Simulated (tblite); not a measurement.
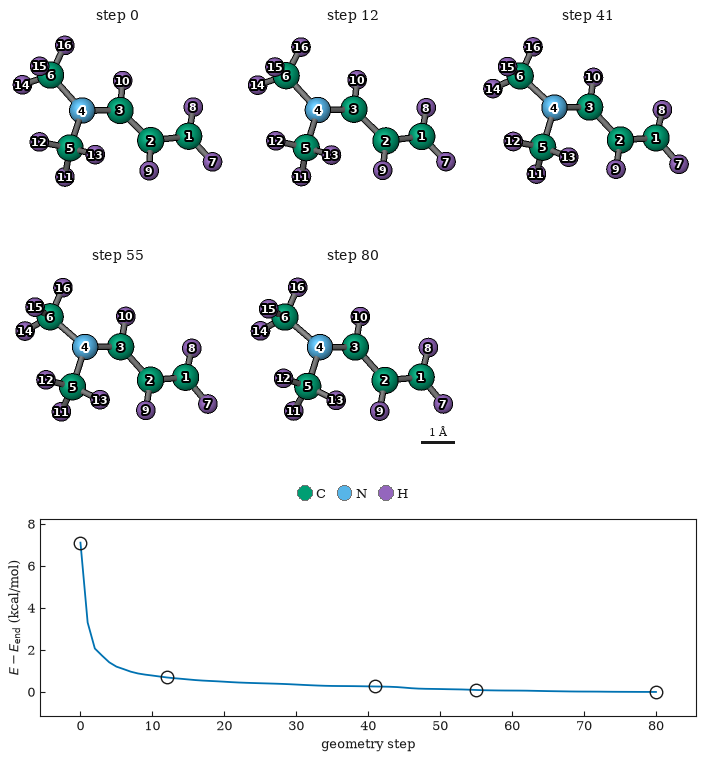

Frames of a relaxation of C5H10N (multiplicity 2), marked on the history of the run. Style: ball-and-stick. Shown at a tilt.

Level of theory: GFN2-xTB geometry optimisation, gas phase (tblite 0.8.0). 

> What happens along the run?

H12 moves most after the best rigid fit: 0.38 Å. Largest moves by element: H 0.38 Å, N 0.21 Å, C 0.13 Å. Among the contacts that change: C1–C2 1.447 → 1.367 Å, C2–C3 1.321 → 1.384 Å, N4–C5 1.473 → 1.439 Å, C3–N4 1.394 → 1.374 Å. Among the angles between lasting bonds that change: C3–N4–C6 122.7° → 118.5°, N4–C3–H10 110.9° → 114.4°, C2–C3–N4 129.4° → 126.7°. Among other motions, groups turn about N4–C5 by about 20°. The energy falls by 7.11 kcal/mol in 80 geometry steps. Cost: 0.4 s on 1 thread of Arm Neoverse V1, on a shared host. From step 0 to 12: H8 moves most (0.08 Å), energy −6.42 kcal/mol. From step 12 to 41: N and H atoms move most (0.12 Å), energy −0.43 kcal/mol. From step 41 to 55: H atoms move most (0.17 Å), energy −0.17 kcal/mol. From step 55 to 80: H12 moves most (0.12 Å), energy −0.09 kcal/mol.
